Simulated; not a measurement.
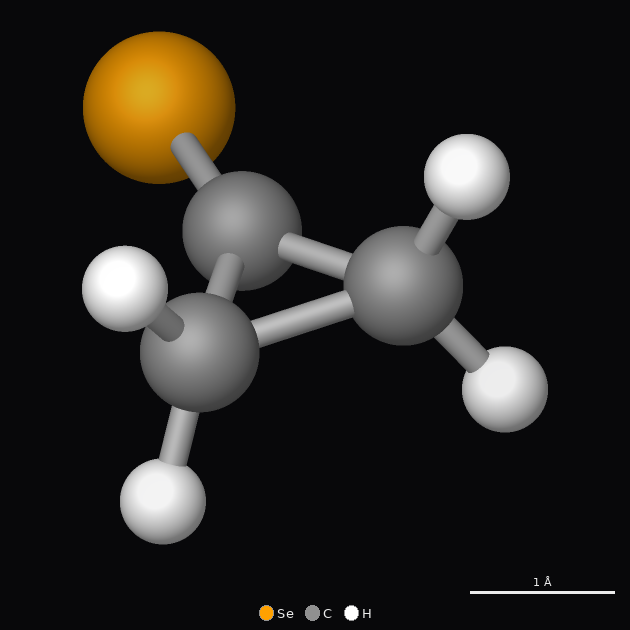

Starting geometry of the run.

Input:

```yaml
crystal:
  periodic: [false, false, false]
  atoms:
    - {symbol: Se, position_ang: [-2.384601, 0.894554, -0.390144]}
    - {symbol: C, position_ang: [-0.779227, 0.290307, -0.133048]}
    - {symbol: C, position_ang: [0.570662, 0.525120, 0.361065]}
    - {symbol: C, position_ang: [0.168097, -0.808685, -0.260706]}
    - {symbol: H, position_ang: [0.719964, 0.571305, 1.435622]}
    - {symbol: H, position_ang: [1.214456, 1.188918, -0.208102]}
    - {symbol: H, position_ang: [0.538165, -1.050930, -1.252392]}
    - {symbol: H, position_ang: [0.044484, -1.667688, 0.391905]}
basis:
  gaussian: {orbitals: "6-31G*"}
hamiltonian: {xc: {name: PBE}, dispersion: d4}
md: {timestep: 0.5 fs, n_steps: 20, ensemble: nve, temperature: 1500, initial_velocities: maxwell_boltzmann, seed: 444}
```

Command:

```sh
dft run in.yaml --threads 2 --pin off --events-out ev --progress --plain --max-ram 4352MiB
```

Output (its end):

```
mean field -68501.31785717 eV, -2517.3769993900 hartree, gradient 2.6e-5 eV, S^2 0.000000; 1 other end points of the search recorded, 0 dependent functions left out
the calculation of the forces begins
reference -68501.31788223 eV, -2517.3770003109 hartree; 28, 28 occupied and 60, 60 virtual orbitals, 1037 factors
md step    20: t =    10.00 fs  T =   709.9 K  F+E_penalty+E_count = -68501.47860758 eV  E_kin = 0.550584 eV  conserved = -68500.92802401 eV  (51 SCF iters, 3 dispersion substeps)
Total energy: -68501.47863264 eV, -2517.3829077796 hartree
Atom 0 at    -2.374087     0.890013    -0.386571 Å, force    -2.023285     0.816523    -0.394227 eV/Å
Atom 1 at    -0.788564     0.330785    -0.132397 Å, force     0.653672    -1.400628    -0.995407 eV/Å
Atom 2 at     0.546294     0.524807     0.332296 Å, force    -0.305143    -0.069649     0.610713 eV/Å
Atom 3 at     0.171761    -0.802288    -0.279661 Å, force    -0.885197    -0.709832     1.474503 eV/Å
Atom 4 at     0.319398     0.428812     1.395843 Å, force     1.340757     0.378167     0.724854 eV/Å
Atom 5 at     1.222656     1.242803    -0.041350 Å, force     0.984487     1.142349    -0.300457 eV/Å
Atom 6 at     0.336739    -1.280346    -1.223201 Å, force     0.568324     0.344423    -1.057897 eV/Å
Atom 7 at     0.172483    -1.548763     0.516707 Å, force    -0.333614    -0.501353    -0.062082 eV/Å
Dipole moment:     0.478132    -0.174916     0.114184 e Å
```

Self-consistency was reached.

Time and hardware: a run of the calculation behind this (8 atoms in its input) needed 39 s on 2 threads of Intel Xeon Platinum 8375C. The host was shared with other jobs. The program was a development build.
